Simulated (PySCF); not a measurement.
# C₆H₉FO: a tour of settings, part 3 of 3

PySCF 2.14.0. Atoms count from 0. Earlier steps stand in the parts before.

## (5) NMR shieldings: SCAN/pcSseg-0

Job settings and geometry (Å):

```
{"job": {"kind": "nmr", "xc": "SCAN", "basis": "pcSseg-0", "pop": false, "gauge": [0, 0, 50], "scf": {"max_cycle": 65}}, "charge": 2, "multiplicity": 1}
C      2.002106    -0.423665     0.420647
C      0.718554    -0.226307    -0.375700
C      0.060659     1.143610    -0.133900
C     -1.439296     0.926315    -0.363411
F     -2.197933     1.820271     0.355528
C     -1.667996    -0.514487     0.055549
O     -1.013836    -0.894595     1.230475
C     -0.376424    -1.203279     0.026702
H      2.432736    -1.399120     0.206275
H      1.788713    -0.366527     1.485257
H      2.730271     0.342238     0.165427
H      0.919862    -0.362802    -1.443749
H      0.195274     1.436245     0.908221
H      0.466869     1.924268    -0.773045
H     -1.732175     1.056637    -1.413499
H     -2.617089    -0.991384    -0.150629
H     -0.277293    -2.255390    -0.210057
```

With the program's defaults for keys left out, this is: common gauge origin SCAN/pcSseg-0 NMR shielding, non-relativistic, gas phase.

The program printed:

```text
final grid: 138408 points
cycle   1  E = -406.7696397265  dE =  2.098e+00  |g| = 7.713e-01  |ddm| = 4.244e+00
cycle   2  E = -405.6209144733  dE =  1.149e+00  |g| = 2.115e+00  |ddm| = 5.197e+00
cycle   3  E = -406.4303173152  dE = -8.094e-01  |g| = 1.269e+00  |ddm| = 3.893e+00
cycle   4  E = -406.8448859475  dE = -4.146e-01  |g| = 6.405e-01  |ddm| = 2.357e+00
cycle   5  E = -406.7268907499  dE =  1.180e-01  |g| = 8.571e-01  |ddm| = 2.274e+00
cycle   6  E = -406.8872621452  dE = -1.604e-01  |g| = 4.976e-01  |ddm| = 2.065e+00
cycle   7  E = -406.8043389706  dE =  8.292e-02  |g| = 6.139e-01  |ddm| = 2.076e+00
cycle   8  E = -406.9301716345  dE = -1.258e-01  |g| = 3.255e-01  |ddm| = 2.102e+00
cycle   9  E = -406.9423786369  dE = -1.221e-02  |g| = 2.736e-01  |ddm| = 2.164e-01
cycle  10  E = -406.9481979728  dE = -5.819e-03  |g| = 2.131e-01  |ddm| = 3.455e-01
cycle  11  E = -406.8147829471  dE =  1.334e-01  |g| = 5.672e-01  |ddm| = 1.971e+00
cycle  12  E = -406.9206358271  dE = -1.059e-01  |g| = 3.468e-01  |ddm| = 1.003e+00
cycle  13  E = -406.8874716172  dE =  3.316e-02  |g| = 4.384e-01  |ddm| = 3.643e-01
cycle  14  E = -406.8783756900  dE =  9.096e-03  |g| = 4.525e-01  |ddm| = 1.251e-01
cycle  15  E = -406.9452857226  dE = -6.691e-02  |g| = 2.552e-01  |ddm| = 1.606e+00
cycle  16  E = -406.8030886312  dE =  1.422e-01  |g| = 5.816e-01  |ddm| = 2.012e+00
cycle  17  E = -406.9555400322  dE = -1.525e-01  |g| = 1.758e-01  |ddm| = 1.494e+00
cycle  18  E = -406.9646765783  dE = -9.137e-03  |g| = 6.379e-02  |ddm| = 4.846e-01
cycle  19  E = -406.9365798855  dE =  2.810e-02  |g| = 2.673e-01  |ddm| = 1.240e+00
cycle  20  E = -406.9657847480  dE = -2.920e-02  |g| = 5.704e-02  |ddm| = 1.270e+00
cycle  21  E = -406.9521135692  dE =  1.367e-02  |g| = 1.987e-01  |ddm| = 4.739e-01
cycle  22  E = -406.8536324889  dE =  9.848e-02  |g| = 4.952e-01  |ddm| = 9.178e-01
cycle  23  E = -406.8207561718  dE =  3.288e-02  |g| = 5.542e-01  |ddm| = 3.964e-01
cycle  24  E = -406.9073597065  dE = -8.660e-02  |g| = 3.856e-01  |ddm| = 7.586e-01
cycle  25  E = -406.9542997724  dE = -4.694e-02  |g| = 1.837e-01  |ddm| = 5.653e-01
cycle  26  E = -406.9593559536  dE = -5.056e-03  |g| = 1.418e-01  |ddm| = 1.158e-01
cycle  27  E = -406.9652259694  dE = -5.870e-03  |g| = 5.516e-02  |ddm| = 4.331e-01
cycle  28  E = -406.8141765695  dE =  1.510e-01  |g| = 5.568e-01  |ddm| = 2.147e+00
cycle  29  E = -406.9417533481  dE = -1.276e-01  |g| = 2.543e-01  |ddm| = 2.010e+00
cycle  30  E = -406.9658697195  dE = -2.412e-02  |g| = 4.681e-02  |ddm| = 1.151e+00
cycle  31  E = -406.9633642380  dE =  2.505e-03  |g| = 9.515e-02  |ddm| = 1.310e-01
cycle  32  E = -406.9615177297  dE =  1.847e-03  |g| = 1.132e-01  |ddm| = 1.078e-01
cycle  33  E = -406.9663850041  dE = -4.867e-03  |g| = 2.648e-02  |ddm| = 2.676e-01
cycle  34  E = -406.9619856083  dE =  4.399e-03  |g| = 1.128e-01  |ddm| = 2.612e-01
cycle  35  E = -406.9630394828  dE = -1.054e-03  |g| = 9.939e-02  |ddm| = 4.012e-02
cycle  36  E = -406.9575732685  dE =  5.466e-03  |g| = 1.556e-01  |ddm| = 1.587e-01
cycle  37  E = -406.9602304813  dE = -2.657e-03  |g| = 1.308e-01  |ddm| = 6.699e-02
cycle  38  E = -406.9665965431  dE = -6.366e-03  |g| = 5.341e-03  |ddm| = 3.446e-01
cycle  39  E = -406.9654182731  dE =  1.178e-03  |g| = 5.747e-02  |ddm| = 2.008e-01
cycle  40  E = -406.9663079814  dE = -8.897e-04  |g| = 2.933e-02  |ddm| = 2.573e-01
cycle  41  E = -406.9664269204  dE = -1.189e-04  |g| = 2.251e-02  |ddm| = 1.630e-02
cycle  42  E = -406.9665369087  dE = -1.100e-04  |g| = 1.434e-02  |ddm| = 2.383e-02
cycle  43  E = -406.9665620606  dE = -2.515e-05  |g| = 1.162e-02  |ddm| = 7.463e-03
cycle  44  E = -406.9665716114  dE = -9.551e-06  |g| = 1.034e-02  |ddm| = 3.804e-03
cycle  45  E = -406.9666054932  dE = -3.388e-05  |g| = 3.633e-03  |ddm| = 1.939e-02
cycle  46  E = -406.9666094508  dE = -3.958e-06  |g| = 1.514e-03  |ddm| = 6.104e-03
cycle  47  E = -406.9666099154  dE = -4.646e-07  |g| = 9.904e-04  |ddm| = 7.545e-03
cycle  48  E = -406.9666102772  dE = -3.617e-07  |g| = 1.498e-04  |ddm| = 3.487e-03
cycle  49  E = -406.9666102774  dE = -2.771e-10  |g| = 1.470e-04  |ddm| = 5.682e-05
cycle  50  E = -406.9666102853  dE = -7.829e-09  |g| = 1.325e-05  |ddm| = 4.793e-04
cycle  51  E = -406.9666102852  dE =  8.697e-11  |g| = 2.015e-05  |ddm| = 2.633e-05
converged SCF energy = -406.9666102852

GIAO shielding tensors (ppm)
atom      isotropic    diamagn.    paramagn.     s11        s22        s33       span
  0 C   -11875.469     980.879  -12856.348 -42236.910   -796.361   7406.865  49643.775
  1 C   -10215.397    -989.775   -9225.622 -34509.886  -2208.333   6072.028  40581.914
  2 C    -5891.610     144.265   -6035.875 -27116.123   -954.625  10395.918  37512.041
  3 C    -1732.935   -1354.238    -378.697 -20739.339   -824.057  16364.591  37103.931
  4 F    -5622.663    1344.200   -6966.863 -123976.086    572.114 106535.984 230512.069
  5 C     2900.692    -599.048    3499.740  -2243.102  -1138.851  12084.028  14327.129
  6 O    13043.641    3813.674    9229.966 -30476.849   2958.751  66649.019  97125.868
  7 C    -1189.373    -672.633    -516.739  -8435.765  -1663.548   6531.195  14966.960
  8 H     -178.264    -347.543     169.279  -1748.687   -460.908   1674.803   3423.490
  9 H     1723.421    3792.420   -2068.999  -1832.129   3157.492   3844.899   5677.029
 10 H     -171.951    -424.961     253.010  -1499.742   -562.210   1546.100   3045.842
 11 H    -2727.686   -4289.777    1562.091  -4119.940  -3608.268   -454.850   3665.089
 12 H     1562.850    3599.968   -2037.119  -1857.130   3140.229   3405.450   5262.579
 13 H    -1174.454   -2217.136    1042.681  -2353.578  -2033.455    863.671   3217.249
 14 H    -2959.715   -4486.117    1526.403  -4472.230  -4025.511   -381.404   4090.826
 15 H     -580.729   -1076.005     495.276  -2574.491  -1128.151   1960.455   4534.945
 16 H     -744.550   -1166.751     422.201  -2465.087  -1176.814   1408.251   3873.338
```

It took 45 s on 1 thread of Arm Neoverse V2, shared host; peak memory 0.48 GiB.

It converged, yet the result is unsound: the charge was changed to 2, at the geometry of the original; a common gauge origin replaces GIAOs, so the shieldings depend on where the origin lies.

## (6) TDDFT and polarisability: KT2/def2-SVPD

The job, as its differences from that of step 5:

```diff
@@ -1,2 +1,2 @@
-{"job": {"kind": "nmr", "xc": "SCAN", "basis": "pcSseg-0", "pop": false, "gauge": [0, 0, 50], "scf": {"max_cycle": 65}}, "charge": 2, "multiplicity": 1}
+{"job": {"kind": "uv", "xc": "KT2", "basis": "def2-SVPD", "nstates": 25, "ntriplets": 2, "tda": false, "grid": 3}, "charge": 0, "multiplicity": 1}
 C      2.002106    -0.423665     0.420647
```

With the program's defaults for keys left out, this is: TDDFT KT2/def2-SVPD, vertical, gas phase, core orbitals frozen in the response.

The program printed:

```text
coarse grid: 14272 points
cycle   1  E = -415.0704935567  dE =  1.061e+00  |g| = 8.439e-01  |ddm| = 7.398e+00
cycle   2  E = -414.5775132910  dE =  4.930e-01  |g| = 1.794e+00  |ddm| = 4.239e+00
cycle   3  E = -415.2047341208  dE = -6.272e-01  |g| = 2.279e-01  |ddm| = 3.492e+00
cycle   4  E = -415.2154753358  dE = -1.074e-02  |g| = 8.618e-02  |ddm| = 5.778e-01
cycle   5  E = -415.2169299275  dE = -1.455e-03  |g| = 2.594e-02  |ddm| = 1.845e-01
cycle   6  E = -415.2170499388  dE = -1.200e-04  |g| = 9.214e-03  |ddm| = 5.888e-02
cycle   7  E = -415.2170673499  dE = -1.741e-05  |g| = 1.918e-03  |ddm| = 1.945e-02
cycle   8  E = -415.2170681078  dE = -7.579e-07  |g| = 4.760e-04  |ddm| = 4.871e-03
final grid: 201328 points
cycle   9  E = -415.2964507903  dE = -1.782e-04  |g| = 2.853e-02  |ddm| = 4.962e-01
cycle  10  E = -415.2960497522  dE =  4.010e-04  |g| = 5.432e-02  |ddm| = 1.083e-01
cycle  11  E = -415.2966065294  dE = -5.568e-04  |g| = 3.137e-03  |ddm| = 7.435e-02
cycle  12  E = -415.2966085444  dE = -2.015e-06  |g| = 8.527e-04  |ddm| = 8.052e-03
cycle  13  E = -415.2966087190  dE = -1.745e-07  |g| = 2.009e-04  |ddm| = 2.384e-03
cycle  14  E = -415.2966087242  dE = -5.225e-09  |g| = 1.289e-04  |ddm| = 5.405e-04
cycle  15  E = -415.2966087274  dE = -3.170e-09  |g| = 1.890e-05  |ddm| = 2.276e-04
cycle  16  E = -415.2966087274  dE = -7.310e-11  |g| = 5.569e-06  |ddm| = 4.824e-05
converged SCF energy = -415.2966087274

Static polarisability (au): isotropic 73.226, principal 63.738 71.930 84.011

Singlet excitations
state   eV       nm        f      main configurations
  1   6.4979    190.8   0.00979   H->L 0.99
  2   6.7846    182.7   0.00109   H->L+1 0.98
  3   6.9382    178.7   0.02141   H->L+2 0.98
  4   7.4081    167.4   0.00884   H->L+3 0.93
  5   7.4309    166.8   0.02135   H-1->L 0.91
  6   7.6974    161.1   0.00524   H->L+4 0.91, H-1->L+1 0.09
  7   7.7758    159.4   0.05283   H-1->L+1 0.78, H-1->L+2 0.08
  8   7.8676    157.6   0.00968   H-1->L+2 0.91
  9   7.9070    156.8   0.00034   H-2->L 0.99
 10   7.9976    155.0   0.02917   H->L+5 0.96
 11   8.0723    153.6   0.01672   H->L+6 0.95
 12   8.2095    151.0   0.01154   H-2->L+1 0.53, H->L+7 0.42
 13   8.2196    150.8   0.00996   H-3->L 0.94
 14   8.2461    150.4   0.00851   H->L+7 0.56, H-2->L+1 0.34
 15   8.3081    149.2   0.02585   H->L+8 0.93
 16   8.3266    148.9   0.00936   H-2->L+2 0.94
 17   8.3699    148.1   0.00518   H-1->L+3 0.95
 18   8.5243    145.4   0.01736   H-3->L+1 0.98
 19   8.6292    143.7   0.00067   H-4->L 0.89
 20   8.6444    143.4   0.00618   H-3->L+2 0.87
 21   8.7056    142.4   0.00224   H-1->L+4 0.80
 22   8.8035    140.8   0.00148   H->L+9 0.94
 23   8.8538    140.0   0.00792   H-2->L+3 0.98
 24   8.8972    139.4   0.00029   H-4->L+1 0.86, H-1->L+5 0.11
 25   8.9428    138.6   0.00323   H-1->L+5 0.78

Triplet excitations (Tamm-Dancoff, eV): 6.3833 6.5566
```

Wall time 77 s (1 thread of Arm Neoverse V2, shared host); peak memory 0.77 GiB.

This run: HOMO -6.45 eV, LUMO 0.01 eV; lowest singlet 6.50 eV.

## (7) Side by side: spin-spin couplings

Couplings (Hz), each a mean over the pairs like the one named, with basis size and wall time:

| run | C3–F4 | C5–H15 | C7–H16 | C3–H14 | C2–H13 | C0–H8 | C1–H11 | functions | time |
| --- | --- | --- | --- | --- | --- | --- | --- | --- | --- |
| PBE0/def2-SVP | -301.2 | 253.0 | 248.4 | 188.9 | 176.3 | 166.5 | 164.5 | 157 | 30 s |
| LC-wPBE/STO-3G | -223.7 | 138.2 | 137.7 | 114.1 | 110.7 | 105.3 | 109.6 | 49 | 11 s |

## (8) Run by run: electronic excitations

Excitations and ground-state properties, with basis size and wall time:

| run | lowest singlet (eV) | brightest (eV) | f | gap (eV) | α (Å³) | μ (D) | functions | time |
| --- | --- | --- | --- | --- | --- | --- | --- | --- |
| B97-D/STO-3G | 7.61 | 7.61 | 0.004 | 7.38 | 4.92 | 1.74 | 49 | 7.1 s |
| KT2/def2-SVPD | 6.50 | 7.78 | 0.053 | 6.46 | 10.85 | 3.01 | 238 | 77 s |

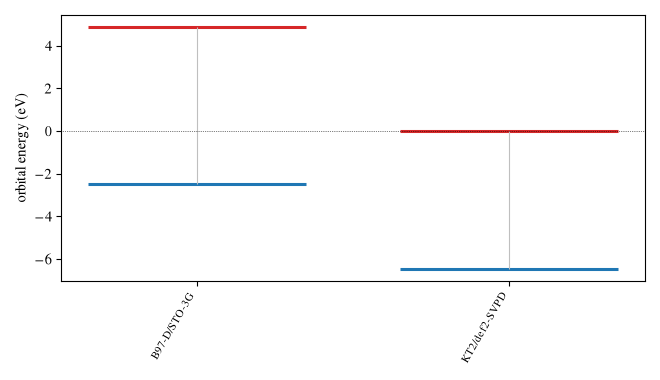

HOMO (blue) and LUMO (red) run by run.

## (9) Outcome

The summary covers parts 1 to 3.

| quantity | value |
| --- | --- |
| largest coupling of the table (PBE0/def2-SVP) | ¹J(C,F) C3–F4, -301.2 Hz |
| lowest singlet (B97-D/STO-3G) | 7.61 eV (163 nm), f = 0.004 |
| range of J(C3,F4), mean over like pairs | -301.2 to -223.7 Hz |
| range of the lowest singlet | 6.50 to 7.61 eV |
| property runs in this session | 5, of which 0 failed and 3 gave unsound results |

Single values in the summary come from the first run of each kind that ended normally (PBE0/def2-SVP; B97-D/STO-3G), which need not be the best level. A minimal basis gives no usable values, so read them as a test of settings alone. In the run at PBE0/def2-SVP, the largest coupling of the table is C3–F4, -301.2 Hz, of which the Fermi-contact term gives -345.2 Hz. Couplings across rotatable bonds belong to this one conformer; where others are populated, the observed values are averages. The lowest singlet, at 7.61 eV, is HOMO→LUMO 0.99 and is weak. States above −ε(HOMO) lie where TDDFT describes them poorly and they hang on the basis; the brightest is among them. The basis of B97-D/STO-3G has no diffuse functions, so Rydberg states are missing and the high states are unreliable. The coupling C3–F4, as a mean over pairs of its kind, runs from -301.2 Hz (PBE0/def2-SVP) to -223.7 Hz (LC-wPBE/STO-3G). The lowest singlet runs from 6.50 eV (KT2/def2-SVPD) to 7.61 eV (B97-D/STO-3G), while the orbital gap spans 6.46 to 7.38 eV. A minimal basis can't describe excited states, so its value is no measure of the functional. The lowest state need not be the same one in every run. The runs solved for a few states only, so the brightest column depends on that window. Couplings from bases without tight functions are rough.
